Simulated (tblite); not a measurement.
**Geometry relaxation, with input and output: C$_{4}$H$_{13}$AlFN**

- system: C$_{4}$H$_{13}$AlFN
- method: GFN2-xTB geometry optimisation, gas phase (tblite 0.8.0)

It belongs to a series of runs on one base structure; here: H on Al replaced by CH2F.

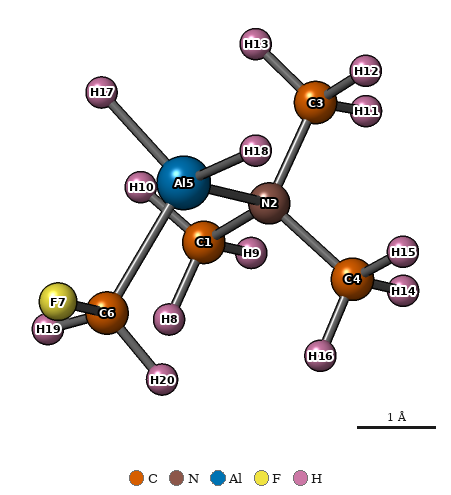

Fig. 1: The structure as given in the input (ball-and-stick view, seen at a tilt; atoms are numbered from 1 in the order of the input). Sticks mark near contacts. Bond lengths as drawn: Al–C 1.99 Å, Al–H 1.59 to 1.60 Å, Al–N 1.96 Å, C–F 1.38 Å, C–H 1.10 to 1.13 Å and C–N 1.47 to 1.48 Å.

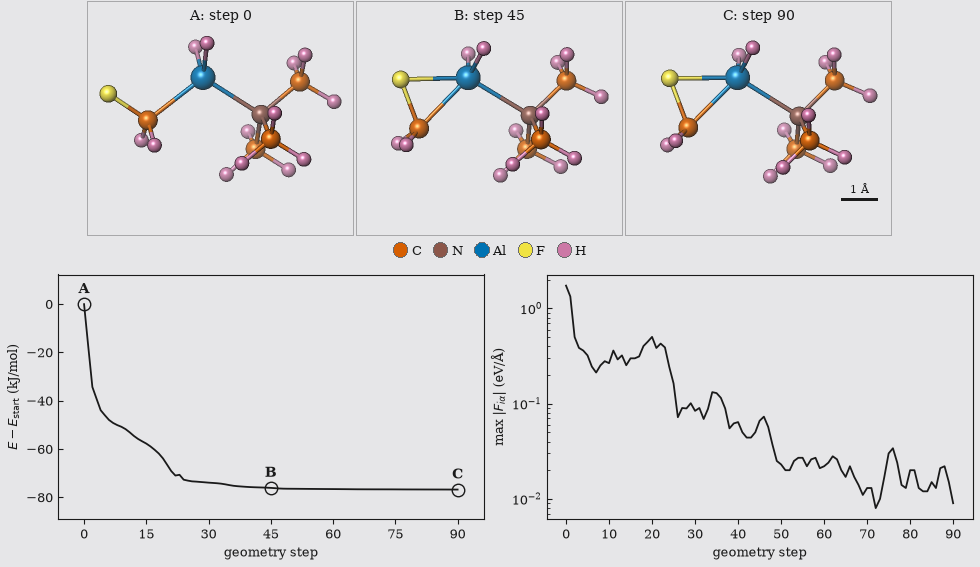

Fig. 2: Frames of the relaxation (ball-and-stick view, seen on its broad side) above the curves, on which the letters mark them (steps are counted from 0).

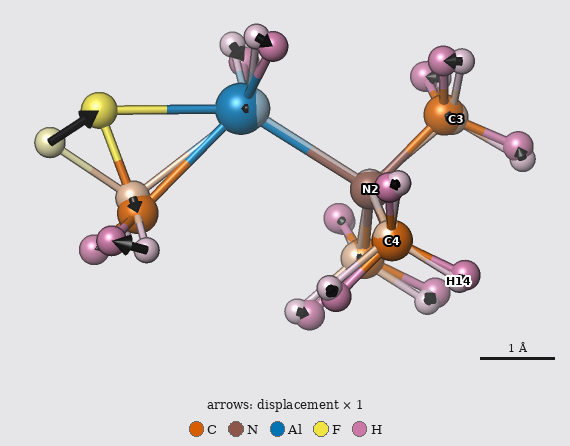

Fig. 3: Start (faint) and end (solid) with the displacements as black arrows, at true length (ball-and-stick view, seen on its broad side). The two geometries are laid on each other by the best rigid fit. The largest move after the best rigid fit is that of F7, 0.84 Å. By element the largest moves are F 0.84 Å, H 0.53 Å, C 0.23 Å, Al 0.10 Å, N 0.05 Å. Among the contacts that change: Al5–F7 2.777 → 1.942 Å, N2–Al5 1.962 → 2.070 Å, C6–F7 1.384 → 1.490 Å, Al5–H17 1.595 → 1.563 Å. New bonds form: Al5–F7 (2.78 → 1.94 Å). Among the angles that change: Al5–C6–F7 109.4° → 65.3°, Al5–C6–H20 110.1° → 126.8°, Al5–C6–H19 110.1° → 125.7°. After 90 geometry steps the energy has fallen by 76.7 kJ/mol. Largest force component: 1.7 eV/Å at the start, 0.009 eV/Å at the end. (Atoms are counted from 1 in the order of the input.)

These pictures come from the run below.

Input file
```
{"job": {"kind": "relax", "xc": "GFN2-xTB", "basis": "xTB"}, "charge": 0, "multiplicity": 1}
C     -0.356500     0.416900    -1.423900
N     -0.628800    -0.104000    -0.078200
C     -1.603500    -1.206100    -0.144900
C     -1.153500     0.977700     0.781900
Al     1.030700    -0.801700     0.701700
C      2.454700     0.589300     0.645200
F      3.558100     0.145600     1.353200
H      0.370700     1.264200    -1.388400
H     -1.296600     0.799200    -1.886300
H      0.042700    -0.373000    -2.084000
H     -2.576900    -0.843200    -0.580000
H     -1.831800    -1.624300     0.862400
H     -1.246900    -2.029100    -0.783400
H     -2.103000     1.371900     0.380100
H     -1.355100     0.607800     1.822900
H     -0.434900     1.816200     0.873600
H      1.511700    -2.066100    -0.144000
H      0.772400    -1.245300     2.207100
H      2.753100     0.785300    -0.398300
H      2.088300     1.529500     1.110600
```

The first line tells a small driver script what to run in tblite; the rest is the geometry in Å.

Run as:
```bash
OMP_NUM_THREADS=1 python <driver script> task.json out
```

Log
```
step      E/eV     max force
  0    -650.58051    2.441
  1    -650.76059    1.791
  2    -650.93583    0.554
  3    -650.98602    0.539
  4    -651.03552    0.469
  5    -651.05697    0.391
  6    -651.07718    0.315
  7    -651.09022    0.234
  8    -651.09936    0.255
  9    -651.10665    0.286
 10    -651.11668    0.288
 11    -651.13046    0.411
 12    -651.14581    0.345
 13    -651.15865    0.400
 14    -651.16899    0.314
 15    -651.17874    0.343
 16    -651.19089    0.351
 17    -651.20529    0.402
 18    -651.22129    0.544
 19    -651.24200    0.519
 20    -651.26899    0.572
 21    -651.29649    0.450
 22    -651.31572    0.466
 23    -651.31258    0.435
 24    -651.33357    0.272
 25    -651.33755    0.187
 26    -651.34073    0.080
 27    -651.34184    0.095
 28    -651.34332    0.095
 29    -651.34473    0.116
 30    -651.34626    0.098
 31    -651.34746    0.097
 32    -651.34873    0.083
 33    -651.35058    0.109
 34    -651.35340    0.165
 35    -651.35681    0.171
 36    -651.35973    0.161
 37    -651.36158    0.106
 38    -651.36292    0.073
 39    -651.36420    0.079
 40    -651.36526    0.085
 41    -651.36602    0.060
 42    -651.36662    0.053
 43    -651.36717    0.053
 44    -651.36782    0.058
 45    -651.36872    0.068
 46    -651.37000    0.077
 47    -651.37131    0.065
 48    -651.37206    0.044
 49    -651.37236    0.032
 50    -651.37249    0.029
 51    -651.37261    0.024
 52    -651.37278    0.026
 53    -651.37294    0.026
 54    -651.37308    0.031
 55    -651.37323    0.030
 56    -651.37338    0.025
 57    -651.37353    0.030
 58    -651.37366    0.030
 59    -651.37376    0.023
 60    -651.37387    0.024
 61    -651.37400    0.029
 62    -651.37414    0.033
 63    -651.37428    0.029
 64    -651.37445    0.025
 65    -651.37463    0.022
 66    -651.37477    0.025
 67    -651.37485    0.018
 68    -651.37490    0.015
 69    -651.37495    0.012
 70    -651.37499    0.016
 71    -651.37501    0.016
 72    -651.37503    0.011
 73    -651.37506    0.012
 74    -651.37510    0.018
 75    -651.37517    0.033
 76    -651.37527    0.037
 77    -651.37535    0.027
 78    -651.37542    0.017
 79    -651.37546    0.014
 80    -651.37550    0.021
 81    -651.37555    0.022
 82    -651.37560    0.015
 83    -651.37564    0.015
 84    -651.37567    0.016
 85    -651.37569    0.016
 86    -651.37573    0.018
 87    -651.37579    0.028
 88    -651.37585    0.029
 89    -651.37590    0.020
 90    -651.37592    0.010
```

Trajectory as extended XYZ (Å, eV, eV/Å), 5 of the 91 frames kept, from step=0 to step=90
```
20
Properties=species:S:1:pos:R:3:forces:R:3 step=0 energy=-650.58051
C    -0.3565    0.4169   -1.4239   -0.3100   0.4360  -0.3230
N    -0.6288   -0.1040   -0.0782   -0.7190   0.3010  -0.0220
C    -1.6035   -1.2061   -0.1449   -0.8450   0.1890  -0.0870
C    -1.1535    0.9777    0.7819   -0.2200  -0.0630   0.4620
Al    1.0307   -0.8017    0.7017    1.3680  -1.7340   1.0400
C     2.4547    0.5893    0.6452   -1.2010   0.2480  -0.3900
F     3.5581    0.1456    1.3532    0.1010   0.1280  -0.0130
H     0.3707    1.2642   -1.3884   -0.4400  -0.7080   0.1160
H    -1.2966    0.7992   -1.8863    0.4370  -0.1710   0.2010
H     0.0427   -0.3730   -2.0840   -0.0340   0.2470   0.4580
H    -2.5769   -0.8432   -0.5800    0.6940  -0.2220   0.3070
H    -1.8318   -1.6243    0.8624    0.4360   0.3980  -0.5990
H    -1.2469   -2.0291   -0.7834    0.1410   0.3880   0.2990
H    -2.1030    1.3719    0.3801    0.2470  -0.0930   0.0560
H    -1.3551    0.6078    1.8229    0.3080   0.0810  -0.9090
H    -0.4349    1.8162    0.8736   -0.2340  -0.5550  -0.1950
H     1.5117   -2.0661   -0.1440   -0.4970   0.2940  -0.2220
H     0.7724   -1.2453    2.2071   -0.4930   0.2620  -0.2770
H     2.7531    0.7853   -0.3983    0.5270   0.3870   0.2070
H     2.0883    1.5295    1.1106    0.7350   0.1870  -0.1090
20
Properties=species:S:1:pos:R:3:forces:R:3 step=22 energy=-651.31572
C    -0.3520    0.3898   -1.4046   -0.0280   0.0360  -0.0620
N    -0.6289   -0.1022   -0.0662    0.0720  -0.0370   0.0550
C    -1.5602   -1.2130   -0.1143   -0.1030  -0.0470  -0.0150
C    -1.1343    0.9492    0.7986   -0.0420   0.0400   0.0470
Al    1.1360   -0.8153    0.7419    0.0310   0.2340  -0.0860
C     2.3024    0.8389    0.4800   -0.1800  -0.1070   0.0070
F     2.9356   -0.2575    1.2864   -0.0130   0.1640  -0.1310
H     0.3608    1.2105   -1.3488   -0.0260   0.0350   0.0530
H    -1.2541    0.7297   -1.9192   -0.1060  -0.0060   0.0110
H     0.1112   -0.4071   -1.9846   -0.0060  -0.0660   0.0180
H    -2.5300   -0.9176   -0.5236   -0.0600   0.0620  -0.0240
H    -1.7090   -1.6178    0.8848    0.0770   0.0730   0.0770
H    -1.1513   -2.0121   -0.7272    0.1150   0.0170  -0.0500
H    -2.0882    1.3514    0.4518   -0.0960   0.0000  -0.0870
H    -1.2623    0.5536    1.8056    0.0000  -0.0690  -0.0170
H    -0.4071    1.7561    0.8562    0.0650   0.0170  -0.0740
H     1.3344   -1.9737   -0.2843    0.1000  -0.0070   0.0050
H     0.5468   -1.1449    2.1438    0.0310  -0.0190   0.0670
H     2.9818    0.9629   -0.3829   -0.0500   0.0250   0.4270
H     2.3631    1.7297    1.1339    0.2180  -0.3470  -0.2220
20
Properties=species:S:1:pos:R:3:forces:R:3 step=45 energy=-651.36872
C    -0.4291    0.4014   -1.4359    0.0240   0.0200  -0.0510
N    -0.6377   -0.0773   -0.0808    0.0070   0.0030  -0.0170
C    -1.5340   -1.2183   -0.0918   -0.0050  -0.0270   0.0120
C    -1.1816    0.9788    0.7556   -0.0010   0.0150   0.0170
Al    1.1369   -0.7753    0.7268   -0.0080  -0.0560   0.0370
C     2.3753    0.8065    0.5562   -0.0010  -0.0030   0.0030
F     2.9629   -0.3721    1.2523    0.0110  -0.0040   0.0010
H     0.2287    1.2674   -1.4160    0.0240   0.0560   0.0260
H    -1.3729    0.6727   -1.9188   -0.0300   0.0030  -0.0130
H     0.0620   -0.3768   -2.0173    0.0090  -0.0660   0.0020
H    -2.5220   -0.9546   -0.4814   -0.0180  -0.0040  -0.0050
H    -1.6345   -1.6037    0.9202    0.0130   0.0110   0.0630
H    -1.1025   -2.0082   -0.7026    0.0390   0.0010  -0.0340
H    -2.1473    1.3327    0.3819   -0.0240   0.0090  -0.0020
H    -1.3028    0.6014    1.7692   -0.0040  -0.0350   0.0270
H    -0.4773    1.8083    0.7891    0.0210   0.0260  -0.0310
H     1.4096   -1.9269   -0.2985   -0.0490   0.0390  -0.0020
H     0.5467   -1.1234    2.1373    0.0190   0.0220  -0.0450
H     3.0626    0.9565   -0.2830    0.0000  -0.0080  -0.0220
H     2.5518    1.6216    1.2648   -0.0260  -0.0020   0.0330
20
Properties=species:S:1:pos:R:3:forces:R:3 step=68 energy=-651.37490
C    -0.4342    0.4045   -1.4514    0.0000   0.0080  -0.0040
N    -0.6353   -0.0553   -0.0875   -0.0040   0.0020  -0.0100
C    -1.5071   -1.2155   -0.0725    0.0000   0.0020   0.0040
C    -1.1900    1.0024    0.7410    0.0020  -0.0040  -0.0090
Al    1.1277   -0.7859    0.7147    0.0000   0.0010  -0.0060
C     2.3739    0.7902    0.5810   -0.0090   0.0010   0.0020
F     2.9659   -0.4216    1.2158    0.0090  -0.0040   0.0010
H     0.2051    1.2860   -1.4419    0.0070   0.0040   0.0010
H    -1.3831    0.6478   -1.9412   -0.0010  -0.0050   0.0000
H     0.0733   -0.3789   -2.0143   -0.0030  -0.0020   0.0120
H    -2.5098   -0.9819   -0.4446    0.0060   0.0000   0.0010
H    -1.5729   -1.5897    0.9481   -0.0080  -0.0050   0.0030
H    -1.0621   -1.9967   -0.6864   -0.0140  -0.0040   0.0040
H    -2.1758    1.3203    0.3849    0.0010  -0.0040   0.0040
H    -1.2760    0.6380    1.7644    0.0100   0.0020  -0.0100
H    -0.5109    1.8542    0.7366    0.0020  -0.0070   0.0000
H     1.3552   -1.9257   -0.3312    0.0050   0.0080  -0.0040
H     0.5503   -1.1335    2.1248   -0.0030   0.0030   0.0030
H     3.0603    0.9869   -0.2491   -0.0020   0.0040   0.0030
H     2.5403    1.5651    1.3360    0.0020   0.0000   0.0040
20
Properties=species:S:1:pos:R:3:forces:R:3 step=90 energy=-651.37592
C    -0.4340    0.3913   -1.4604   -0.0020  -0.0010   0.0010
N    -0.6362   -0.0584   -0.0935    0.0060  -0.0030   0.0030
C    -1.5182   -1.2108   -0.0670    0.0030  -0.0010   0.0010
C    -1.1770    1.0062    0.7344    0.0020  -0.0020   0.0010
Al    1.1295   -0.7872    0.7052   -0.0030   0.0030   0.0090
C     2.3658    0.7993    0.6075   -0.0050   0.0030  -0.0050
F     2.9752   -0.4296    1.1901    0.0030  -0.0030   0.0040
H     0.2026    1.2748   -1.4561    0.0020  -0.0030  -0.0050
H    -1.3818    0.6260   -1.9560   -0.0060   0.0040   0.0030
H     0.0781   -0.3963   -2.0131   -0.0020   0.0000  -0.0010
H    -2.5194   -0.9703   -0.4388    0.0030   0.0010  -0.0040
H    -1.5876   -1.5767    0.9564    0.0010   0.0040   0.0030
H    -1.0839   -2.0022   -0.6752    0.0000  -0.0010   0.0000
H    -2.1769    1.3086    0.4058    0.0020   0.0000  -0.0030
H    -1.2257    0.6541    1.7645   -0.0030   0.0040   0.0020
H    -0.5076    1.8646    0.6982    0.0030  -0.0040   0.0010
H     1.3599   -1.9122   -0.3548    0.0010  -0.0010  -0.0070
H     0.5560   -1.1513    2.1135    0.0000   0.0010  -0.0050
H     3.0409    1.0332   -0.2222    0.0010   0.0010   0.0000
H     2.5349    1.5474    1.3886   -0.0040  -0.0020   0.0030
```

Key numbers

```tsv
quantity	value
outcome	converged
total energy	−651.3759 eV
hardware	1 CPU thread, shared host
wall time	0.58 s
peak memory	0.18 GiB
```

Hardware used: one thread of Arm Neoverse V2. The machine was shared with other jobs.
